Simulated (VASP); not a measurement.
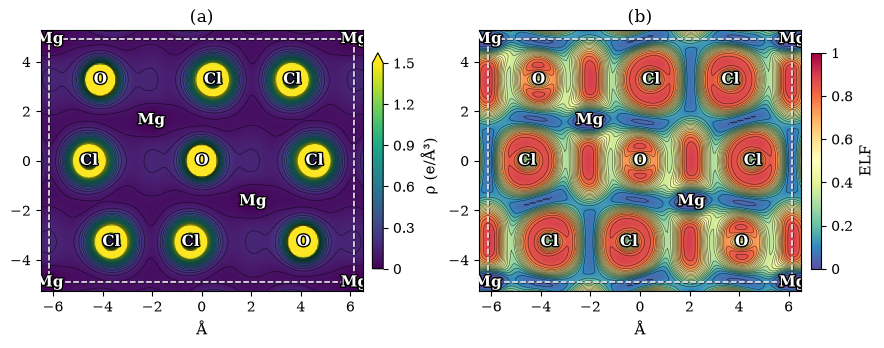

*Mg3Cl2O. (a) valence electron density; (b) electron localisation function on the (110) plane of the conventional cell.*

Space group R-3m; a cell that goes back to a database of computed crystals (as listed there, or changed since), not necessarily the ambient phase; a generated structure, not necessarily the stable one; not relaxed (largest force 0.5 eV/Å); computed pressure about −2 GPa in this cell.

The calculation used VASP 6.6.1, Kohn-Sham DFT of a periodic cell, PBE, VASP PAW PBE potentials, recommended.

Read the bonding off the picture.

Answer. Atoms in the plane: Mg, Cl and O. Mg–O (2.62 Å): ρ at the midpoint is about 0.14 e/Å³; the ELF is about 0.35 at the midpoint; an ionic contact with no shared pair. Mg–Cl (2.99 Å): ρ at the midpoint is about 0.13 e/Å³; the ELF is about 0.30 at the midpoint; an ionic contact with no shared pair. Between the atoms the lowest density in this plane is 0.05 e/Å³. The ELF has a maximum of about 0.90 in the space between the atoms, on no atom or two-centre bond.

Run time: the PBE single point behind this (6 atoms in its input) took 38 s of wall time on one MPI rank of Intel Xeon 6975P-C (Granite Rapids). Command: `mpirun -np 1 vasp_std > vasp.out`. The host was shared with other jobs.
